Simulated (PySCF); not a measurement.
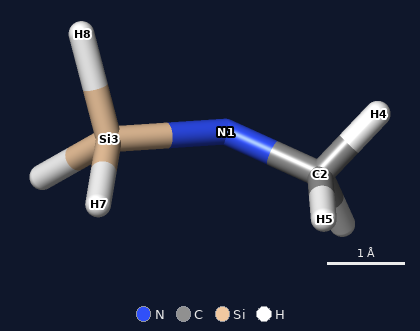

Figure 1. The input geometry (stick view, seen at a tilt; atoms are numbered from 1 in the order of the input).

**Run report: CH₆NSi, geometry relaxation**

CH₆NSi, multiplicity 2, computed with PBE0-D3(BJ)/def2-SVP geometry optimisation, gas phase (PySCF 2.14.0).

Input file
```
{"job": {"xc": "PBE0", "basis": "def2-SVP", "d3": "d3bj", "grid": 1, "kind": "geom"}, "charge": 0, "multiplicity": 2}
N     -0.071968    -0.226887    -0.173111
C     -1.268814    -0.787384     0.257328
Si     1.530310    -0.743702    -0.206474
H     -2.015548    -0.698738    -0.542996
H     -1.204502    -1.834832     0.577894
H     -1.660732    -0.189884     1.092362
H      1.815705    -2.089290     0.312913
H      1.928892    -0.663493    -1.617037
H      2.266734     0.256968     0.576515
```

The first line tells a small driver script what to run in PySCF; the rest is the geometry in Å.

Command:
```bash
OMP_NUM_THREADS=1 python <driver script> task.json out
```

Output
```
step   0  E = -385.48999129  max force = 0.017737
step   1  E = -385.49381397  max force = 0.006544
step   2  E = -385.49419274  max force = 0.001631
step   3  E = -385.49426304  max force = 0.001686
step   4  E = -385.49427086  max force = 0.000338
optimisation converged
```

Trajectory as extended XYZ (Å, eV, eV/Å), 5 frames, from step=0 to step=4
```
9
Properties=species:S:1:pos:R:3:forces:R:3 step=0 energy=-10489.71696
N    -0.0720   -0.2269   -0.1731   -0.8003   0.9121  -0.2208
C    -1.2688   -0.7874    0.2573    0.0815  -0.2911  -0.0118
Si    1.5303   -0.7437   -0.2065    0.6327  -0.0587  -0.0556
H    -2.0156   -0.6987   -0.5430   -0.3504   0.0139  -0.1271
H    -1.2045   -1.8348    0.5779   -0.1874  -0.3892   0.1784
H    -1.6607   -0.1899    1.0924   -0.2316   0.1610   0.2341
H     1.8157   -2.0893    0.3129    0.1450  -0.5935   0.2233
H     1.9289   -0.6635   -1.6170    0.2953  -0.0323  -0.4899
H     2.2667    0.2570    0.5765    0.4153   0.2778   0.2694
9
Properties=species:S:1:pos:R:3:forces:R:3 step=1 energy=-10489.82098
N    -0.1115   -0.1583   -0.1975   -0.1687   0.2697  -0.0958
C    -1.2755   -0.8018    0.2608   -0.1135  -0.0250   0.0473
Si    1.5298   -0.7018   -0.2232    0.3365  -0.2490   0.0512
H    -2.0669   -0.7388   -0.5142    0.0241  -0.0151   0.0344
H    -1.1863   -1.8571    0.5889    0.0403  -0.0106   0.0001
H    -1.6938   -0.2172    1.1088    0.0143  -0.0379  -0.0321
H     1.7630   -2.0889    0.3176   -0.0330   0.0335  -0.0096
H     2.0101   -0.6668   -1.6401   -0.0466   0.0252   0.0196
H     2.3528    0.2572    0.5785   -0.0532   0.0091  -0.0151
9
Properties=species:S:1:pos:R:3:forces:R:3 step=2 energy=-10489.83129
N    -0.1220   -0.1110   -0.2198   -0.0275  -0.0388   0.0058
C    -1.2579   -0.8027    0.2592   -0.0758   0.0644   0.0085
Si    1.5210   -0.7005   -0.2232    0.0839   0.0167  -0.0198
H    -2.0655   -0.7639   -0.4993    0.0205  -0.0284   0.0049
H    -1.1247   -1.8552    0.5834    0.0321   0.0196  -0.0155
H    -1.6820   -0.2348    1.1142    0.0146  -0.0271   0.0051
H     1.7125   -2.0905    0.3230   -0.0409   0.0408  -0.0118
H     2.0013   -0.6631   -1.6398    0.0022  -0.0140   0.0354
H     2.3396    0.2574    0.5842   -0.0090  -0.0333  -0.0127
9
Properties=species:S:1:pos:R:3:forces:R:3 step=3 energy=-10489.83320
N    -0.1286   -0.0950   -0.2332    0.0284  -0.0141   0.0008
C    -1.2528   -0.8005    0.2594    0.0422  -0.0047  -0.0148
Si    1.5175   -0.6929   -0.2285   -0.0867   0.0042   0.0116
H    -2.0667   -0.7808   -0.4913   -0.0051   0.0000  -0.0091
H    -1.0925   -1.8502    0.5798   -0.0019   0.0047   0.0016
H    -1.6739   -0.2442    1.1218    0.0016   0.0100   0.0126
H     1.6626   -2.0834    0.3238    0.0108   0.0029  -0.0036
H     2.0126   -0.6691   -1.6377    0.0075  -0.0018  -0.0004
H     2.3426    0.2488    0.5872    0.0033  -0.0012   0.0011
9
Properties=species:S:1:pos:R:3:forces:R:3 step=4 energy=-10489.83341
N    -0.1285   -0.0942   -0.2384    0.0174  -0.0110  -0.0007
C    -1.2517   -0.7971    0.2581    0.0011   0.0004  -0.0050
Si    1.5143   -0.6962   -0.2283   -0.0150   0.0075   0.0000
H    -2.0679   -0.7778   -0.4905   -0.0017   0.0011   0.0008
H    -1.0923   -1.8461    0.5807   -0.0002   0.0005   0.0021
H    -1.6692   -0.2381    1.1212    0.0016   0.0030   0.0009
H     1.6596   -2.0866    0.3235   -0.0035  -0.0020   0.0008
H     2.0166   -0.6734   -1.6351    0.0016  -0.0001  -0.0009
H     2.3402    0.2430    0.5898   -0.0013   0.0006   0.0019
```

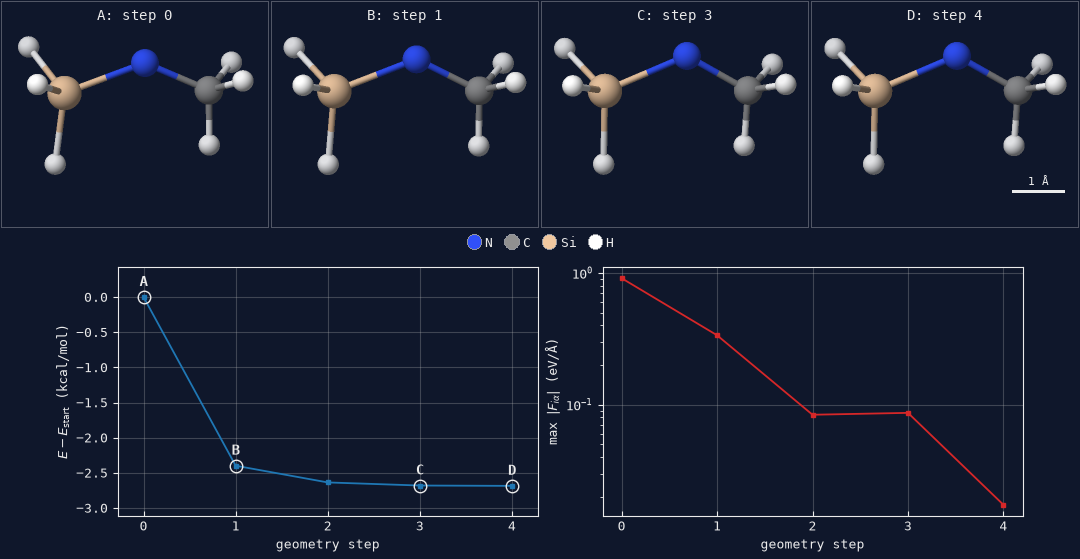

Figure 2. Frames of the relaxation (ball-and-stick view, seen at a tilt) above the curves, on which the letters mark them (steps are counted from 0).

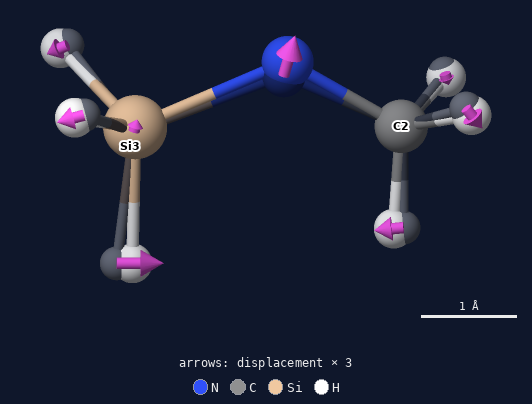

Figure 3. Start (faint) and end (solid) with the displacements as pink arrows, magnified 3 times (ball-and-stick view, seen at a tilt). The two geometries are laid on each other by the best rigid fit. Over 4 geometry steps the energy falls by 2.69 kcal/mol. Largest force component: 0.91 eV/Å at the start, 0.017 eV/Å at the end. H7 moves most after the best rigid fit: 0.17 Å. Largest moves by element: H 0.17 Å, N 0.16 Å, Si 0.04 Å, C 0.02 Å. Among the contacts that change: N1–Si3 1.684 → 1.750 Å, Si3–H7 1.470 → 1.503 Å, Si3–H8 1.468 → 1.494 Å, N1–C2 1.390 → 1.415 Å. Among the angles that change: C2–N1–Si3 134.6° → 124.9°, N1–Si3–H7 117.3° → 114.3°, N1–Si3–H8 105.1° → 107.8°. (Atoms are counted from 1 in the order of the input.)

Key numbers

- outcome: converged
- total energy: −385.494271 hartree
- ⟨S²⟩: 0.755
- dipole moment: 1.33 D
- point group: C1
- hardware: 1 CPU thread, shared host
- wall time: 11 s
- peak memory: 0.5 GiB

Hardware: one thread of Arm Neoverse V1. The machine was shared with other jobs.
